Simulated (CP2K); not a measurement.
**GaCl2O (SMILES [O][Ga]([Cl])[Cl]): PM3**

Aim: the vertical ionisation energy of GaCl2O at PM3, from 2 runs. 

The results are computed with CP2K 2026.2.

6 further runs of the same task are left out: 6 that didn't finish.

**1. Starting point**

GaCl2O: 4 atoms, total charge 0, spin state doublet. SMILES: `[O][Ga]([Cl])[Cl]`. Geometry: relaxed at PBE0-D4/def2-TZVP.

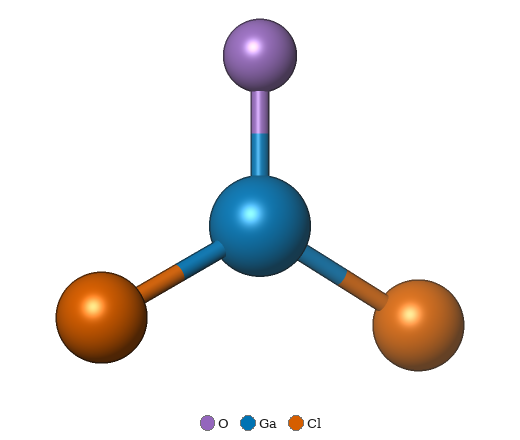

Viewed from a chosen angle; oxygen purple, gallium blue, chlorine orange.

**2. A single-point energy at PM3**

The input, job.inp:

```
&GLOBAL
    PROJECT job
    RUN_TYPE ENERGY
    PRINT_LEVEL MEDIUM
&END GLOBAL

&FORCE_EVAL
    METHOD QS
    &DFT
        CHARGE 0
        MULTIPLICITY 2
        UKS T
        &QS
            METHOD PM3
            EPS_DEFAULT 1.0E-10
            &SE
                &COULOMB
                    CUTOFF [angstrom] 50
                    RC_RANGE [angstrom] 0
                &END COULOMB
                &EXCHANGE
                    CUTOFF [angstrom] 50
                    RC_RANGE [angstrom] 0
                &END EXCHANGE
            &END SE
        &END QS
        &POISSON
            PERIODIC NONE
            POISSON_SOLVER ANALYTIC
        &END POISSON
        &SCF
            SCF_GUESS ATOMIC
            EPS_SCF 1.0E-06
            MAX_SCF 100
            ADDED_MOS 2
            &DIAGONALIZATION
                ALGORITHM STANDARD
            &END DIAGONALIZATION
            &MIXING
                METHOD DIRECT_P_MIXING
                ALPHA 0.4
            &END MIXING
        &END SCF
        &PRINT
            &MOMENTS
                PERIODIC F
                REFERENCE COM
                MAX_MOMENT 1
            &END MOMENTS
            &MO ON
                ENERGIES T
                OCCUPATION_NUMBERS T
                NDIGITS 6
                &EACH
                    QS_SCF 0
                &END EACH
                ADD_LAST NUMERIC
            &END MO
            &HIRSHFELD OFF
            &END HIRSHFELD
        &END PRINT
    &END DFT
    &SUBSYS
        &CELL
            ABC [angstrom] 18.2 19 18.5
            PERIODIC NONE
        &END CELL
        &COORD
            O      0.746300     1.055700     1.312100
            Ga     0.035800     0.016900     0.034200
            Cl     0.760400    -1.952900    -0.180900
            Cl    -1.486800     0.819800    -1.185700
        &END COORD
        &TOPOLOGY
            &CENTER_COORDINATES
            &END CENTER_COORDINATES
        &END TOPOLOGY
    &END SUBSYS
&END FORCE_EVAL
```

Started as:

```bash
$ OMP_NUM_THREADS=1 cp2k.psmp -i job.inp -o job.out
```

Output:

```text
CP2K| version string:                                       CP2K version 2026.2
[...]
 GLOBAL| Method name                                                        CP2K
[...]
 GLOBAL| Run type                                                         ENERGY
[...]
                             - Atoms:                                          4
[...]
                             - Spherical basis functions:                     16
[...]
 Number of electrons:                                                         12
[...]
     1 P_Mix/Diag. 0.40E+00    0.0     0.29019694       -33.6750760238 -3.37E+01
[...]
    27 DIIS/Diag.  0.14E-06    0.0     0.00000056       -36.2433027843 -2.56E-11
  *** SCF run converged in    27 steps ***
  Core-core repulsion energy [eV]:                            896.54805682574340
  Core Hamiltonian energy [eV]:                             -1530.94883534438509
  Two-electron integral energy [eV]:                         -703.65929155009383
  Electronic energy [eV]:                                   -1882.77848111943217
  Total energy [eV]:                                         -986.23042429368877
  Atomic reference energy [eV]:                               984.99311273692160
  Heat of formation [kcal/mol]:                               -28.53308459846251
[...]
 SE_DIPOLE| Moment [Debye]         -0.53100434      -0.77679054      -0.95463501
 SE_DIPOLE| Derivative [a.u.]       0.00000000       0.00000000       0.00000000
 ENERGY| Total FORCE_EVAL ( QS ) energy [hartree]            -36.243302784325941
[...]
```

It took 0.93 s on 1 thread of Intel Xeon 6975P-C (Granite Rapids), shared host; peak memory 0.19 GiB.

**3. The singlet cation at the same level**

The input, run.inp:

```
&GLOBAL
  PROJECT run
  RUN_TYPE ENERGY
  PRINT_LEVEL MEDIUM
&END

&FORCE_EVAL
  METHOD Quickstep
  &DFT
    CHARGE 1
    &QS
      METHOD PM3
      EPS_DEFAULT 1.0E-10
      &SE
        &COULOMB
          CUTOFF [angstrom] 50
          RC_RANGE [angstrom] 0
        &END
        &EXCHANGE
          CUTOFF [angstrom] 50
          RC_RANGE [angstrom] 0
        &END
      &END
    &END
    &POISSON
      PERIODIC NONE
      POISSON_SOLVER ANALYTIC
    &END
    ! SCF settings
    &SCF
      SCF_GUESS ATOMIC
      EPS_SCF 1.0E-06
      MAX_SCF 40
      &OT
        MINIMIZER CG
        PRECONDITIONER FULL_SINGLE_INVERSE
      &END
      &OUTER_SCF
        EPS_SCF 1.0E-06
        MAX_SCF 10
      &END
    &END
    ! extra output
    &PRINT
      &MOMENTS
        PERIODIC F
        REFERENCE COM
        MAX_MOMENT 1
      &END
      &MO_CUBES
        NLUMO 3
        NHOMO -1
        WRITE_CUBE F
      &END
      &HIRSHFELD OFF
      &END
    &END
  &END
  &SUBSYS
    ! box in angstrom
    &CELL
      ABC 18.2 19 18.5
      PERIODIC NONE
    &END
    &COORD
      O      0.746300     1.055700     1.312100
      Ga     0.035800     0.016900     0.034200
      Cl     0.760400    -1.952900    -0.180900
      Cl    -1.486800     0.819800    -1.185700
    &END
    &TOPOLOGY
      &CENTER_COORDINATES
      &END
    &END
  &END
&END
```

Started as:

```bash
$ OMP_NUM_THREADS=1 cp2k.psmp run.inp > run.out
```

Output:

```text
CP2K| version string:                                       CP2K version 2026.2
[...]
 GLOBAL| Method name                                                        CP2K
[...]
 GLOBAL| Run type                                                         ENERGY
[...]
                             - Atoms:                                          4
[...]
                             - Spherical basis functions:                     16
[...]
 Number of electrons:                                                         22
[...]
     1 OT CG       0.80E-01    0.0     0.52607173       -33.2676303492 -3.33E+01
[...]
    13 OT CG       0.23E+00    0.0     0.00000093       -35.8001015245 -6.16E-11
  *** SCF run converged in    13 steps ***
  Core-core repulsion energy [eV]:                            896.54805682574340
  Core Hamiltonian energy [eV]:                             -1467.88521360048435
  Two-electron integral energy [eV]:                         -805.66629582310713
  Electronic energy [eV]:                                   -1870.71836151203797
  Total energy [eV]:                                         -974.17030468629468
  Atomic reference energy [eV]:                               984.99311273692160
  Heat of formation [kcal/mol]:                               249.57990250111243
[...]
 SE_DIPOLE| Moment [Debye]         -0.30105254      -0.43875747      -0.54047319
 SE_DIPOLE| Derivative [a.u.]       0.00000000       0.00000000       0.00000000
 *** WARNING in qs_scf_post_se.F:140 :: Printing of MO cube files not ***
 *** implemented for Semi-Empirical method.                           ***
 ENERGY| Total FORCE_EVAL ( QS ) energy [hartree]            -35.800101524479381
[...]
```

It took 1.9 s on 1 thread of Intel Xeon 6975P-C (Granite Rapids), shared host; peak memory 0.19 GiB.

**4. Outcome**

At PM3:

| quantity | value |
| --- | --- |
| doublet GaCl2O: total energy | -36.24330 Eh |
| doublet GaCl2O: dipole moment | 1.34 D |
| doublet GaCl2O: HOMO energy (highest over α and β) | -11.06 eV |
| doublet GaCl2O: LUMO energy (lowest over α and β) | -3.91 eV |
| doublet GaCl2O: heat of formation | -28.5 kcal/mol |
| singlet cation: total energy | -35.80010 Eh |
| singlet cation: heat of formation | 249.6 kcal/mol |
| vertical ionisation energy (to the singlet cation) | 12.060 eV |

What this shows: Removing an electron at fixed nuclei costs 12.06 eV (278 kcal/mol). Only the singlet of the ionised species was computed; a triplet could lie lower.
